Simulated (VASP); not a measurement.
## CeNi2As2: structure and properties in VASP

Wanted: the relaxed cell of CeNi2As2 and its properties. The steps: full relaxation (PBEsol + U), single point with fields (PBEsol + U), bands along the symmetry lines (PBEsol + U), total and projected DOS (PBEsol + U), zone-centre phonons (PBEsol + U), electric field gradients (PBEsol + U), optical spectrum (PBEsol + U) and band structure (PBEsol + U), changed input. The start is a computed cell from the Materials Project.

Calculated with VASP 6.6.1; PBEsol, DFT+U (Ce f 5 eV, Ni d 3 eV), spin-polarised from a ferromagnetic start; plane waves and PAW (Ce, Ni, As).

**1. Set-up**

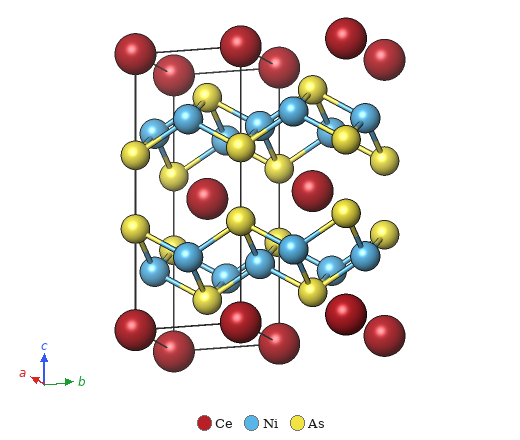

Start, viewed from a free direction; cerium red, nickel blue, arsenic yellow. 1×2×1 cells are drawn. This picture shows the conventional cell, with its axes. Some periodic images of atoms are drawn too.

Structure file:

```xyz
5
Lattice="-2.0071 2.0071 5.0464 2.0071 -2.0071 5.0464 2.0071 2.0071 -5.0464" Properties=species:S:1:pos:R:3 pbc="T T T"
Ce    0.0000    0.0000    0.0000
Ni    2.0071    0.0000    2.5232
Ni    0.0000    2.0071    2.5232
As    0.0000    0.0000    6.3932
As    0.0000    0.0000    3.6996
```

**2. Full relaxation (PBEsol + U)**

The start need not lie at this functional's minimum. ISIF = 3 frees volume, shape and positions, and EDIFFG sets the threshold on forces and stress at which the search stops. PBEsol restores the gradient expansion of exchange and is tuned for the cells of solids. A Hubbard U penalises fractional filling of the localised shell, which semilocal functionals favour.

INCAR

```
SYSTEM = CeNi2As2
PREC = Accurate
ENCUT = 400
EDIFF = 1E-06
NELM = 150
ISMEAR = 1
SIGMA = 0.2
LREAL = .FALSE.
ALGO = Normal
GGA = PS
NBANDS = 29
ISPIN = 2
MAGMOM = 1 1 1 0 0
LDAU = .TRUE.
LDAUTYPE = 2
LDAUL = 3 2 -1
LDAUU = 5 3 0
LDAUJ = 0 0 0
LDAUPRINT = 1
LASPH = .TRUE.
LMAXMIX = 6
AMIX = 0.2
BMIX = 1E-04
AMIX_MAG = 0.8
BMIX_MAG = 1E-04
LORBIT = 11
LWAVE = .FALSE.
LCHARG = .FALSE.
KPAR = 4
IBRION = 2
NSW = 60
ISIF = 3
EDIFFG = -0.01
```

POSCAR

```
CeNi2As2
1.0
   -2.0071461965      2.0071461965      5.0463943770
    2.0071461965     -2.0071461965      5.0463943770
    2.0071461965      2.0071461965     -5.0463943770
Ce Ni As
1 2 2
Direct
    0.0000000000      0.0000000000      0.0000000000
    0.2500000000      0.7500000000      0.5000000000
    0.7500000000      0.2500000000      0.5000000000
    0.6334388400      0.6334388400      0.0000000000
    0.3665611600      0.3665611600      0.0000000000
```

KPOINTS

```
Automatic mesh
0
Gamma
9 9 9
0 0 0
```

Potentials, in the order of the species: Ce, Ni and As (PBE family, release 64).

Started as:

```bash
> mpirun -np 4 vasp_std
```

Output:

```text
[banner, memory and clock lines left out]
running    4 mpi-ranks, on    1 nodes
 distrk:  each k-point on    1 cores,    4 groups
 distr:  one band on    1 cores,    1 groups

 POSCAR found type information on POSCAR CeNiAs
 POSCAR found :  3 types and       5 ions
|                                                                             |
|               ----> ADVICE to this user running VASP <----                  |
|                                                                             |
|     You enforced a specific xc type in the INCAR file but a different       |
|     [... a line on the potential file left out ...]
|     I HOPE YOU KNOW WHAT YOU ARE DOING!                                     |
|                                                                             |

 LDA part: xc-table for (Slater+PW92), standard interpolation
 POSCAR, INCAR and KPOINTS ok, starting setup
 FFT: planning ... GRIDC
 FFT: planning ... GRID_SOFT
 FFT: planning ... GRID
 WAVECAR not read
 entering main loop
       N       E                     dE             d eps       ncg     rms          rms(c)
DAV:   1     0.307363271732E+03    0.30736E+03   -0.14753E+04  8700   0.143E+03
DAV:   2     0.166336445955E+02   -0.29073E+03   -0.27034E+03  9604   0.301E+02
DAV:   3    -0.279283140029E+02   -0.44562E+02   -0.42813E+02 11284   0.132E+02
DAV:   4    -0.298384271748E+02   -0.19101E+01   -0.18840E+01 13069   0.287E+01
DAV:   5    -0.299703759090E+02   -0.13195E+00   -0.13181E+00 16023   0.586E+00    0.174E+01
DAV:   6    -0.278510997790E+02    0.21193E+01   -0.15908E+01 13531   0.440E+01    0.105E+01
DAV:   7    -0.282226358991E+02   -0.37154E+00   -0.87637E+00 14540   0.261E+01    0.146E+01
DAV:   8    -0.277829397853E+02    0.43970E+00   -0.46013E+00 14876   0.227E+01    0.678E+00
DAV:   9    -0.277079786633E+02    0.74961E-01   -0.17665E+00 14567   0.123E+01    0.423E+00
DAV:  10    -0.281833882685E+02   -0.47541E+00   -0.15715E+00 13253   0.409E+00    0.632E+00
DAV:  11    -0.281085568734E+02    0.74831E-01   -0.25356E-02 14204   0.121E+00    0.654E+00
DAV:  12    -0.285298702589E+02   -0.42131E+00   -0.31097E-01 14860   0.459E+00    0.484E+00
DAV:  13    -0.286808251398E+02   -0.15095E+00   -0.12246E-01 13526   0.316E+00    0.348E+00
DAV:  14    -0.287998355331E+02   -0.11901E+00   -0.33164E-01 13031   0.500E+00    0.159E+00
DAV:  15    -0.287902317323E+02    0.96038E-02   -0.80501E-02 15609   0.169E+00    0.121E+00
DAV:  16    -0.287648982036E+02    0.25334E-01   -0.60725E-02 13018   0.235E+00    0.623E-01
DAV:  17    -0.287560022740E+02    0.88959E-02   -0.34971E-02 15610   0.172E+00    0.320E-01
DAV:  18    -0.287556795345E+02    0.32274E-03   -0.10289E-02 13346   0.762E-01    0.157E-01
DAV:  19    -0.287555888433E+02    0.90691E-04   -0.23368E-03 15204   0.343E-01    0.127E-01
DAV:  20    -0.287556902778E+02   -0.10143E-03   -0.58336E-04 13253   0.200E-01    0.644E-02
DAV:  21    -0.287559453808E+02   -0.25510E-03   -0.11688E-03 13353   0.264E-01    0.726E-02
DAV:  22    -0.287558676499E+02    0.77731E-04   -0.23661E-04 15109   0.109E-01    0.523E-02
DAV:  23    -0.287558549990E+02    0.12651E-04   -0.36792E-05 13136   0.490E-02    0.447E-02
DAV:  24    -0.287558258375E+02    0.29161E-04   -0.27387E-05 12761   0.467E-02    0.306E-02
DAV:  25    -0.287558096532E+02    0.16184E-04   -0.19393E-05 13049   0.347E-02    0.202E-02
DAV:  26    -0.287558056837E+02    0.39695E-05   -0.38983E-06 12207   0.144E-02    0.159E-02
DAV:  27    -0.287558017286E+02    0.39551E-05   -0.34441E-06 10933   0.142E-02    0.123E-02
DAV:  28    -0.287558000582E+02    0.16703E-05   -0.23868E-06  9713   0.130E-02    0.953E-03
DAV:  29    -0.287557982713E+02    0.17869E-05   -0.49065E-06 12252   0.175E-02    0.449E-03
DAV:  30    -0.287557980517E+02    0.21965E-06   -0.20485E-06 10043   0.110E-02
   1 F= -.28755798E+02 E0= -.28756492E+02  d E =-.287558E+02  mag=     0.9872
 curvature:   0.00 expect dE= 0.000E+00 dE for cont linesearch  0.000E+00
 trial: gam= 0.00000 g(F)=  0.837E-03 g(S)=  0.113E-01 ort = 0.000E+00 (trialstep = 0.100E+01)
 search vector abs. value=  0.121E-01
 bond charge predicted
       N       E                     dE             d eps       ncg     rms          rms(c)
DAV:   1    -0.287909271268E+02   -0.35129E-01   -0.96844E-01 11328   0.127E+01    0.129E+00
DAV:   2    -0.287819692792E+02    0.89578E-02   -0.16585E-01 11735   0.545E+00    0.827E-01
DAV:   3    -0.287739697408E+02    0.79995E-02   -0.27224E-02 14095   0.239E+00    0.614E-01
DAV:   4    -0.287658944417E+02    0.80753E-02   -0.25696E-02 14723   0.153E+00    0.197E-01
DAV:   5    -0.287653779225E+02    0.51652E-03   -0.37784E-03 13334   0.718E-01    0.108E-01
DAV:   6    -0.287652256610E+02    0.15226E-03   -0.15096E-03 12957   0.328E-01    0.632E-02
DAV:   7    -0.287652218228E+02    0.38382E-05   -0.17451E-04 13370   0.135E-01    0.365E-02
DAV:   8    -0.287652176913E+02    0.41315E-05   -0.79432E-05 13484   0.745E-02    0.138E-02
DAV:   9    -0.287652195916E+02   -0.19004E-05   -0.79844E-06 15153   0.187E-02    0.861E-03
DAV:  10    -0.287652202189E+02   -0.62724E-06   -0.29506E-06  8865   0.206E-02
   2 F= -.28765220E+02 E0= -.28765842E+02  d E =-.942217E-02  mag=     0.9933
[... from here on, the cycles between the ionic steps are left out ...]
   3 F= -.28768536E+02 E0= -.28769020E+02  d E =-.127379E-01  mag=     0.9959
   4 F= -.28768717E+02 E0= -.28769151E+02  d E =-.129194E-01  mag=     0.9962
   5 F= -.28767789E+02 E0= -.28767960E+02  d E =0.928528E-03  mag=     0.9970
   6 F= -.28770388E+02 E0= -.28770726E+02  d E =-.167077E-02  mag=     0.9967
   7 F= -.28770387E+02 E0= -.28770727E+02  d E =-.166953E-02  mag=     0.9967
   8 F= -.28769947E+02 E0= -.28770337E+02  d E =-.122944E-02  mag=     0.9965
   9 F= -.28770384E+02 E0= -.28770726E+02  d E =-.166678E-02  mag=     0.9967
 curvature:  -0.00 expect dE=-0.168E-08 dE for cont linesearch -0.282E-09
 ZBRENT: accuracy reached
 trial: gam=-0.06424 g(F)=  0.181E-04 g(S)=  0.551E-04 ort = 0.358E-03 (trialstep = 0.107E+01)
 search vector abs. value=  0.702E-04
 bond charge predicted
       N       E                     dE             d eps       ncg     rms          rms(c)
DAV:   1    -0.287706464324E+02   -0.26210E-03   -0.72639E-03 12620   0.110E+00    0.131E-01
DAV:   2    -0.287705355554E+02    0.11088E-03   -0.18333E-03 12013   0.608E-01    0.716E-02
DAV:   3    -0.287704613595E+02    0.74196E-04   -0.28478E-04 14274   0.249E-01    0.485E-02
DAV:   4    -0.287704114907E+02    0.49869E-04   -0.21674E-04 14457   0.127E-01    0.181E-02
DAV:   5    -0.287704069367E+02    0.45540E-05   -0.33549E-05 14006   0.650E-02    0.101E-02
DAV:   6    -0.287704056104E+02    0.13263E-05   -0.99535E-06 12794   0.307E-02    0.642E-03
DAV:   7    -0.287704054317E+02    0.17863E-06   -0.10634E-06  7267   0.136E-02
  10 F= -.28770405E+02 E0= -.28770754E+02  d E =-.212452E-04  mag=     0.9968
 trial-energy change:   -0.000021  1 .order   -0.000023   -0.000054    0.000008
 step:   0.9269(harm=  0.9269)  dis= 0.00052  next Energy=   -28.770407 (dE=-0.232E-04)
 reached required accuracy - stopping structural energy minimisation
```

The job ended after 11 min (4 MPI ranks of Intel Xeon Platinum 8488C (Sapphire Rapids), shared host; peak memory 1.9 GiB).

Lines that name or quote the potential files are left out of all logs, and their timing lines are given in words.

[end of part 1 of 9]

[Lines on the potential files, build, host, timing and source positions are cut from VASP's logs without a mark.]

[Logs are printed without paths, hosts, clocks, repeated set-up lines and the standing remarks that a program may print on its own settings, such as how far it seeks lower states.]

[Hosts, paths, dates, database ids (printed as entryN), source tags and the programs' standing remarks are cut or masked in the printed files.]

[A measured line is paired with the nearest computed mode of its activity, which favours agreement.]

[In band tables of VASP the shares of atoms and orbitals are scaled to a sum of 1 inside the atoms' spheres.]
